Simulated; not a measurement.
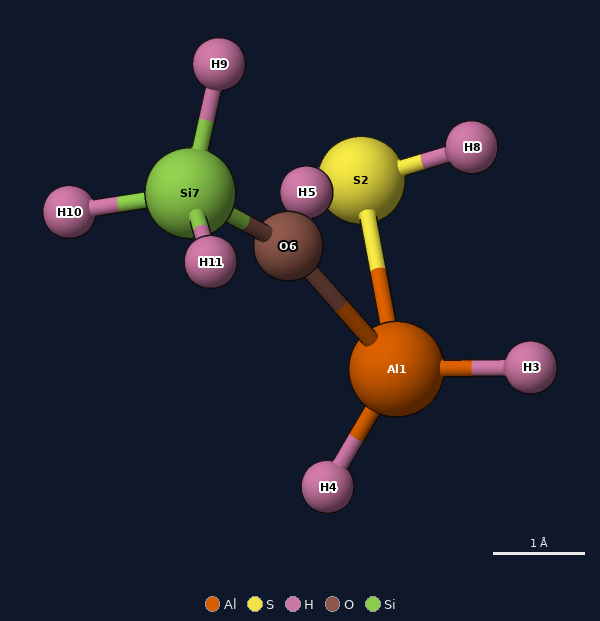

Fig. 1: The structure as given in the input (ball-and-stick view, seen at a tilt; atoms are numbered from 1 in the order of the input). Sticks mark near contacts. Bond lengths as drawn: Al–H 1.53 to 1.54 Å, Al–O 2.18 Å, Al–S 2.64 Å, H–S 1.33 Å, H–Si 1.46 Å and O–Si 1.63 Å.

# Geometry relaxation, with input and output: AlSiH7SO (part 1 of 2)

System: AlSiH7SO.
Method: RKS PBE-D4/def2-SVP.

The input holds or restrains some coordinates. It belongs to a series of runs on one base structure; here: pulled along the bonds that form and break, towards end B. Figures and captions count atoms from 1; the log counts them from 0 in places.

### The input
```yaml
crystal:
  periodic: [false, false, false]
  atoms:
    - { symbol: Al, position_ang: [-0.0356, -0.7945, -1.6681] }
    - { symbol: S, position_ang: [2.2493, 0.41, -1.1309] }
    - { symbol: H, position_ang: [0.2261, -2.3091, -1.6167] }
    - { symbol: H, position_ang: [-0.9804, -0.1503, -2.6883] }
    - { symbol: H, position_ang: [0.8513, 0.3308, -0.0135] }
    - { symbol: O, position_ang: [-0.34, 0.0288, 0.3261] }
    - { symbol: Si, position_ang: [-1.031, 0.7015, 1.645] }
    - { symbol: H, position_ang: [2.6558, -0.8148, -0.79] }
    - { symbol: H, position_ang: [-0.0583, 0.5403, 2.7263] }
    - { symbol: H, position_ang: [-1.2767, 2.1104, 1.3396] }
    - { symbol: H, position_ang: [-2.2605, -0.053, 1.8706] }
basis:
  gaussian: { orbitals: def2-SVP }
hamiltonian:
  xc: pbe
  dispersion: d4
relax:
  f_tol: 0.15
  max_steps: 25
  restrain:
    - { distance: [0, 5], at: 1.87, k: 30.0 }
    - { distance: [4, 1], at: 1.36, k: 30.0 }
    - { distance: [0, 1], at: 3.56, k: 30.0 }
    - { distance: [4, 5], at: 2.27, k: 30.0 }
output:
  orbitals: {}
```

Launched with:
```bash
dft run input.yaml --threads 2 --pin off --max-ram 3072MiB --backend cpu --events-out ev --progress --plain --runs-dir out
```

### Log
```
The last accepted step is kept in [file] (removed where the run ends without a failure and the disk answers)
Engine: dft, x86_64-unknown-linux-gnu
Functional definition: PBE
  parameter kappa = 0.804
  parameter beta = 0.06672455060314922
  exchange = pbe_x(kappa = kappa, mu = beta*pi^2/3)
  correlation = pbe_c(beta = beta)
1143 factors; their error is unknown
mean field evaluation 1: about -27441.7893 eV, gradient 5.3e1 eV
mean field evaluation 2: about -27408.1671 eV, gradient 1.4e2 eV
mean field evaluation 4: about -27447.2450 eV, gradient 8.8e0 eV
mean field evaluation 8: about -27447.5019 eV, gradient 1.2e-1 eV
mean field evaluation 16: about -27447.4300 eV, gradient 6.2e-5 eV
mean field -27447.42999012 eV, -1008.6744476008 hartree, gradient 6.2e-5 eV, S^2 0.000000; 0 other end points of the search recorded, 0 dependent functions left out
the calculation of the forces begins
reference -27447.43003477 eV, -1008.6744492415 hartree; 29, 29 occupied and 74, 74 virtual orbitals, 1143 factors
relax step   1: F+E_penalty+E_count = -27447.66469231 eV  Δ(F+E_penalty+E_count) = +0.000e0 eV  max|allowed force component| = 3.721e0 eV/Å  E_restraint = 31.81730558 eV  max|allowed force component, restraints' pulls added| = 3.713e1 eV/Å  Δτ_max = 0.0000 Å  (26 SCF iters, accepted)
  distance Al 0 - O 5 = 2.1788 Å
  distance H 4 - S 1 = 1.7914 Å
  distance Al 0 - S 1 = 2.6382 Å
  distance H 4 - O 5 = 1.2750 Å
these checks for a lower state are left out or cut short: starts, cluster_reference, orbital_swaps, neighbouring_geometries, increment
1143 factors; their error is unknown
mean field -27447.16837387 eV, -1008.6648333809 hartree, gradient 7.7e-6 eV, S^2 0.000000; 0 other end points of the search recorded, 0 dependent functions left out
the calculation of the forces begins
reference -27447.16841893 eV, -1008.6648350369 hartree; 29, 29 occupied and 74, 74 virtual orbitals, 1143 factors
relax step   2: F+E_penalty+E_count = -27447.40209408 eV  Δ(F+E_penalty+E_count) = +2.626e-1 eV  max|allowed force component| = 3.209e0 eV/Å  E_restraint = 15.75295264 eV  max|allowed force component, restraints' pulls added| = 2.700e1 eV/Å  Δτ_max = 0.1949 Å  (34 SCF iters, accepted)
  distance Al 0 - O 5 = 2.0958 Å
  distance H 4 - S 1 = 1.6283 Å
  distance Al 0 - S 1 = 2.9102 Å
  distance H 4 - O 5 = 1.5594 Å
these checks for a lower state are left out or cut short: starts, cluster_reference, orbital_swaps, neighbouring_geometries, increment
1143 factors; their error is unknown
mean field evaluation 32: about -27447.3604 eV, gradient 6.7e-6 eV
mean field -27447.36041767 eV, -1008.6718908602 hartree, gradient 6.7e-6 eV, S^2 0.000000; 0 other end points of the search recorded, 0 dependent functions left out
the calculation of the forces begins
reference -27447.36046285 eV, -1008.6718925207 hartree; 29, 29 occupied and 74, 74 virtual orbitals, 1143 factors
relax step   3: F+E_penalty+E_count = -27447.59079628 eV  Δ(F+E_penalty+E_count) = -1.887e-1 eV  max|allowed force component| = 3.456e0 eV/Å  E_restraint = 5.68027024 eV  max|allowed force component, restraints' pulls added| = 1.497e1 eV/Å  Δτ_max = 0.1949 Å  (34 SCF iters, accepted)
  distance Al 0 - O 5 = 1.9983 Å
  distance H 4 - S 1 = 1.4765 Å
  distance Al 0 - S 1 = 3.1256 Å
  distance H 4 - O 5 = 1.8700 Å
these checks for a lower state are left out or cut short: starts, cluster_reference, orbital_swaps, neighbouring_geometries, increment
1143 factors; their error is unknown
mean field -27447.67311447 eV, -1008.6833822558 hartree, gradient 2.6e-5 eV, S^2 0.000000; 0 other end points of the search recorded, 0 dependent functions left out
the calculation of the forces begins
reference -27447.67315927 eV, -1008.6833839021 hartree; 29, 29 occupied and 74, 74 virtual orbitals, 1143 factors
relax step   4: F+E_penalty+E_count = -27447.89901196 eV  Δ(F+E_penalty+E_count) = -3.082e-1 eV  max|allowed force component| = 2.381e0 eV/Å  E_restraint = 0.53058339 eV  max|allowed force component, restraints' pulls added| = 3.878e0 eV/Å  Δτ_max = 0.1947 Å  (34 SCF iters, accepted)
  distance Al 0 - O 5 = 1.8623 Å
  distance H 4 - S 1 = 1.3685 Å
  distance Al 0 - S 1 = 3.3981 Å
  distance H 4 - O 5 = 2.1750 Å
these checks for a lower state are left out or cut short: starts, cluster_reference, orbital_swaps, neighbouring_geometries, increment
1143 factors; their error is unknown
mean field -27447.91985659 eV, -1008.6924498614 hartree, gradient 1.6e-5 eV, S^2 0.000000; 0 other end points of the search recorded, 0 dependent functions left out
the calculation of the forces begins
reference -27447.91990195 eV, -1008.6924515283 hartree; 29, 29 occupied and 74, 74 virtual orbitals, 1143 factors
relax step   5: F+E_penalty+E_count = -27448.14086999 eV  Δ(F+E_penalty+E_count) = -2.419e-1 eV  max|allowed force component| = 1.421e0 eV/Å  E_restraint = 0.06187040 eV  max|allowed force component, restraints' pulls added| = 8.831e-1 eV/Å  Δτ_max = 0.1934 Å  (28 SCF iters, accepted)
  distance Al 0 - O 5 = 1.8096 Å
  distance H 4 - S 1 = 1.3635 Å
  distance Al 0 - S 1 = 3.5462 Å
  distance H 4 - O 5 = 2.2867 Å
these checks for a lower state are left out or cut short: starts, cluster_reference, orbital_swaps, neighbouring_geometries, increment
1143 factors; their error is unknown
mean field -27447.95209983 eV, -1008.6936347786 hartree, gradient 1.9e-5 eV, S^2 0.000000; 0 other end points of the search recorded, 0 dependent functions left out
the calculation of the forces begins
reference -27447.95214578 eV, -1008.6936364673 hartree; 29, 29 occupied and 74, 74 virtual orbitals, 1143 factors
relax step   6: F+E_penalty+E_count = -27448.17252921 eV  Δ(F+E_penalty+E_count) = -3.166e-2 eV  max|allowed force component| = 1.553e0 eV/Å  E_restraint = 0.04498856 eV  max|allowed force component, restraints' pulls added| = 1.839e-1 eV/Å  Δτ_max = 0.2000 Å  (28 SCF iters, accepted)
  distance Al 0 - O 5 = 1.8172 Å
  distance H 4 - S 1 = 1.3644 Å
  distance Al 0 - S 1 = 3.5479 Å
  distance H 4 - O 5 = 2.2769 Å
these checks for a lower state are left out or cut short: starts, cluster_reference, orbital_swaps, neighbouring_geometries, increment
1143 factors; their error is unknown
mean field -27447.96196624 eV, -1008.6939973626 hartree, gradient 1.2e-5 eV, S^2 0.000000; 0 other end points of the search recorded, 0 dependent functions left out
the calculation of the forces begins
reference -27447.96201258 eV, -1008.6939990654 hartree; 29, 29 occupied and 74, 74 virtual orbitals, 1143 factors
relax step   7: F+E_penalty+E_count = -27448.18200605 eV  Δ(F+E_penalty+E_count) = -9.477e-3 eV  max|allowed force component| = 1.535e0 eV/Å  E_restraint = 0.04222265 eV  max|allowed force component, restraints' pulls added| = 6.435e-2 eV/Å  Δτ_max = 0.1343 Å  (27 SCF iters, accepted)
  distance Al 0 - O 5 = 1.8185 Å
  distance H 4 - S 1 = 1.3647 Å
  distance Al 0 - S 1 = 3.5482 Å
  distance H 4 - O 5 = 2.2714 Å
1143 factors; their error is unknown
mean field evaluation 64: about -27447.9620 eV, gradient 1.2e-5 eV
```

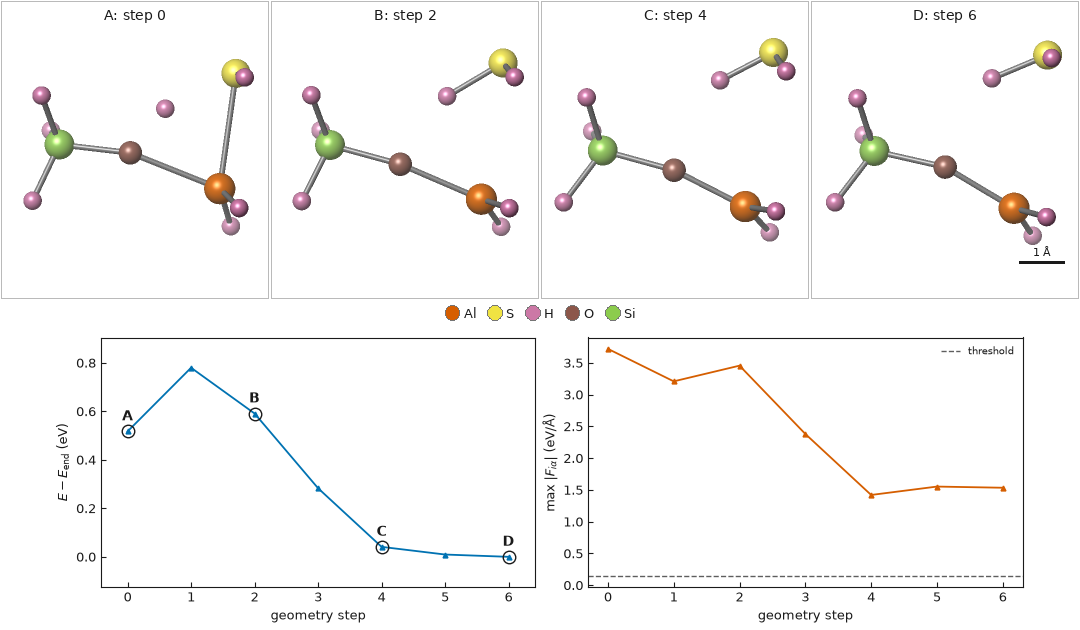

Fig. 2: Frames of the restrained relaxation (ball-and-stick view, seen at a tilt) above the curves, on which the letters mark them (the first geometry is step 0 here and step 1 in the log).

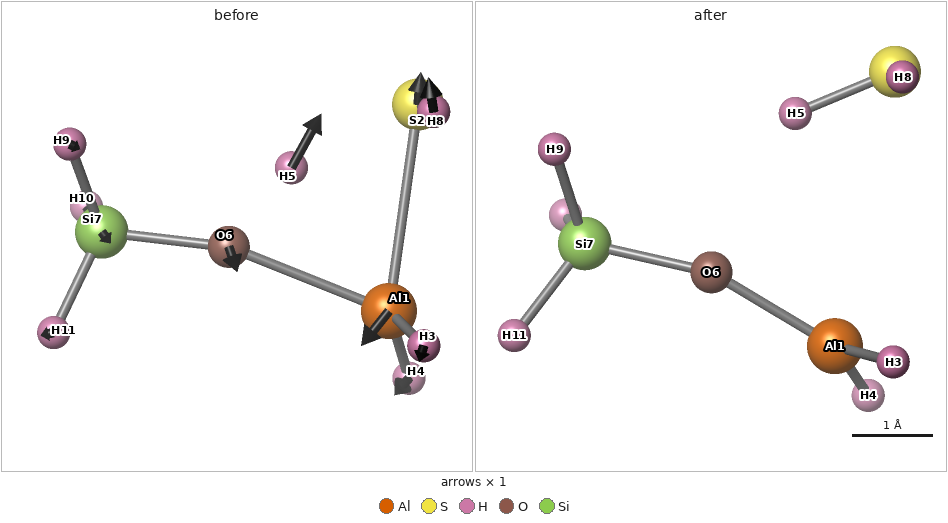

Fig. 3: Before (left) and after (right) the restrained relaxation, at one scale (ball-and-stick view, seen at a tilt). The black arrows give the displacements, at true length. The energy falls by 0.517 eV in 6 geometry steps. Largest force component: 3.7 eV/Å at the start, 1.5 eV/Å at the end. The atom that moves furthest after the best rigid fit is H5 (0.78 Å). By element the largest moves are H 0.78 Å, Al 0.57 Å, S 0.42 Å, O 0.34 Å, Si 0.19 Å. Distances before and after: Al1–S2 2.638 → 3.548 Å, S2–H5 1.791 → 1.365 Å, Al1–O6 2.179 → 1.819 Å, Al1–H4 1.532 → 1.590 Å. New bonds form: S2–H5 (1.79 → 1.36 Å). Among the angles that change: H4–Al1–O6 111.4° → 117.6°, O6–Si7–H11 105.6° → 111.0°, H3–Al1–H4 122.8° → 127.1°. (Atoms are counted from 1 in the order of the input.)

```
mean field -27447.96196624 eV, -1008.6939973626 hartree, gradient 1.2e-5 eV, S^2 0.000000; 1 other end points of the search recorded, 0 dependent functions left out
the calculation of the forces begins
reference -27447.96201258 eV, -1008.6939990654 hartree; 29, 29 occupied and 74, 74 virtual orbitals, 1143 factors
Total energy: -27448.18205238 eV, -1008.7020853790 hartree
Atom 0 at    -0.576300    -0.904451    -1.525746 Å, force     0.353076     0.790385     1.534828 eV/Å
Atom 1 at     2.623313     0.535382    -0.997681 Å, force    -0.209038    -0.134130    -0.110017 eV/Å
Atom 2 at     0.025642    -2.370052    -1.642979 Å, force    -0.011637    -0.021278    -0.008943 eV/Å
Atom 3 at    -1.300133    -0.070941    -2.670434 Å, force     0.000616     0.005601    -0.004379 eV/Å
Atom 4 at     1.593858     0.562494    -0.102120 Å, force    -0.048357     0.008891     0.035495 eV/Å
Atom 5 at    -0.537290    -0.183884     0.143466 Å, force    -0.098388    -0.605906    -1.375421 eV/Å
Atom 6 at    -1.091152     0.595879     1.505704 Å, force     0.045183    -0.025291    -0.053642 eV/Å
```

Time and hardware: the PBE-D4/def2-SVP relaxation behind this (11 atoms in its input) needed 9.4 s of wall time on 2 threads of Intel Xeon 6975P-C (Granite Rapids), with a peak memory of 0.17 GiB. The host was shared, so the time is rough. The program was a development build.
